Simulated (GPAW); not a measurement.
# Sb chain with a Si atom on top of one atom: one junction, four ways to compute it

The conductance of a Sb chain with a Si atom on top of one atom at zero bias, for electrons of each energy, on one geometry (GPAW), by PBE and DZP basis; PBE and SZP basis; PBE and SZ basis; revPBE and DZP basis. SZ, SZP and DZP are atomic-orbital bases of growing size. The atoms stand where they were built, without relaxation. Spin–orbit coupling is left out. Both spins are treated alike.

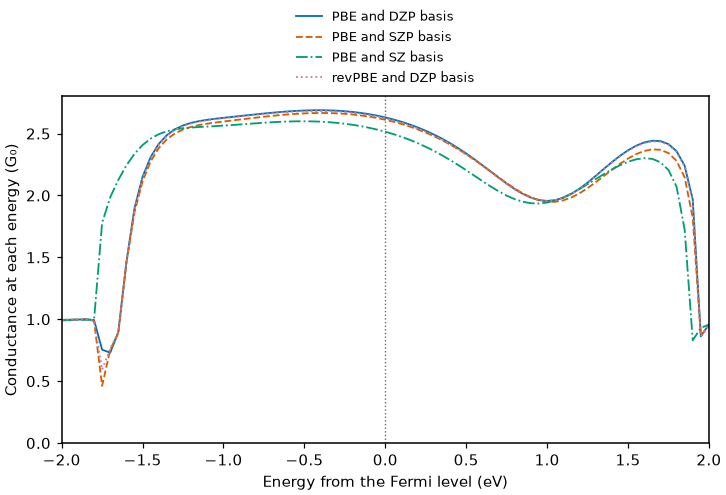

| run | conductance at the Fermi level (G₀ = 2e²/h) |
| --- | --- |
| PBE and DZP basis | 2.63 |
| PBE and SZP basis | 2.61 |
| PBE and SZ basis | 2.52 |
| revPBE and DZP basis | 2.62 |

At the Fermi level the conductances lie within 5 % of each other. The largest difference from the first one anywhere in the window is 1.3 G₀. Peaks and dips narrower than the step between energies can be missed or misdrawn.

Measured cost of this study's runs, whether or not they are used above (GPAW, transmission, SiSb9, 10 atoms, k-mesh 1×1×3, transverse mesh 1×1), all on 1 thread of Arm Neoverse V2, shared host:

| level | basis | wall time |
| --- | --- | --- |
| PBE, LCAO | dzp | 24 s |
| PBE, LCAO | szp(dzp) | 20 s |
| PBE, LCAO | sz(dzp) | 16 s |
| revPBE, LCAO | dzp | 25 s |
